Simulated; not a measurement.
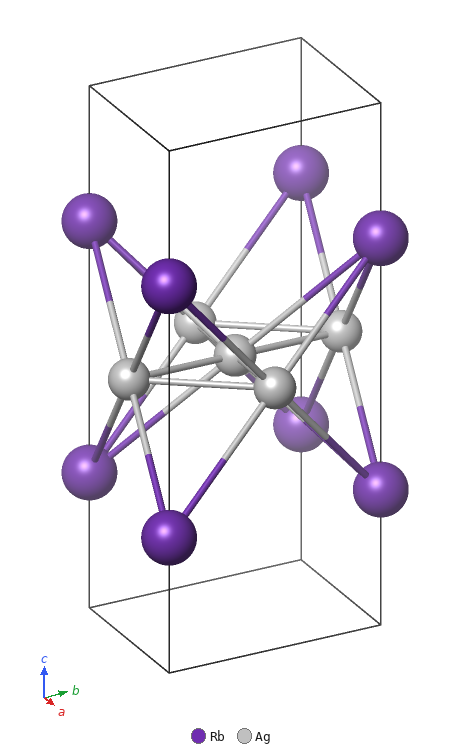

Ball-and-stick drawing of the structure, looking slightly off an axis. The parallelepiped is the conventional unit cell. Cell: a = 5.52 Å, b = 5.52 Å, c = 9.82 Å, α = 90.00°, β = 90.00°, γ = 120.00°.

Provenance: a random cell made by a generator, so it need not be a real form of the compound. Earlier steps of the study, as a rule a relaxation of our own, may have changed the cell and positions, so they can lie some per cent off the listed ones. It was run through an electronic-structure code as a DFT input.

Question: Characterise what is shown.

Answer: The stoichiometry is Rb$_{2}$Ag$_{3}$. The structure has P6/mmm (No. 191) symmetry and a primitive hexagonal lattice. The cell comprises 1 formula unit: 2 Rb, 3 Ag. Rb is surrounded by six Ag at about 3.6 Å. The coordination shell of Ag holds four Rb and four Ag in a distorted cubic arrangement (about 3.6 Å to Rb, 2.8 Å to Ag). The bonds build Rb2Ag3 layers parallel to (001).

Electronic-structure method: unnamed code, DFT PBE, scalar-relativistic, plane waves, PAW. Parameters: E_cut = 420 eV, the zone sampled with 12×12×4 points, Gaussian smearing of 0.1 eV, no spin polarisation.

Question: What is the band gap, if any?

Answer: A metal: bands cross the Fermi level.

Question: What net charge does each kind of atom have (Bader)?

Answer: Rb +0.58 e; Ag -0.38 e.

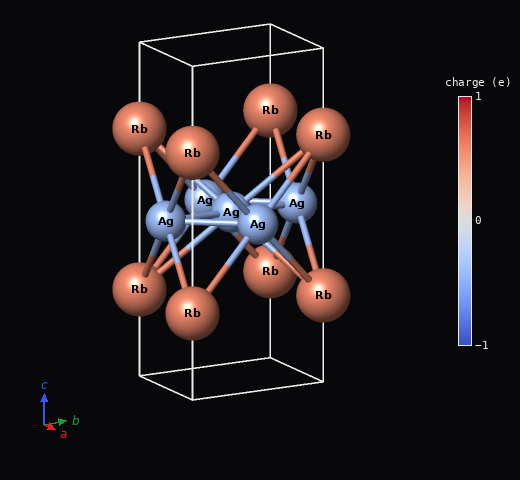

The atoms coloured by those charges. The run's cell of 5 atoms is drawn.

Question: Is the structure relaxed at this level of theory?

Answer: Yes. All forces vanish to within 0.01 eV/Å. The pressure is 0.0 GPa, close to zero.

The PBE single point behind this (5 atoms in its input) took 39 s on one thread of AMD EPYC 9R45 (Zen 5), with a peak memory of 1.2 GiB. Launch command: `dft run input.yaml --threads 1 --pin off --max-ram 2560MiB --backend cpu --events-out ev --progress --plain --runs-dir out`. The host was shared, and the program was a development build.
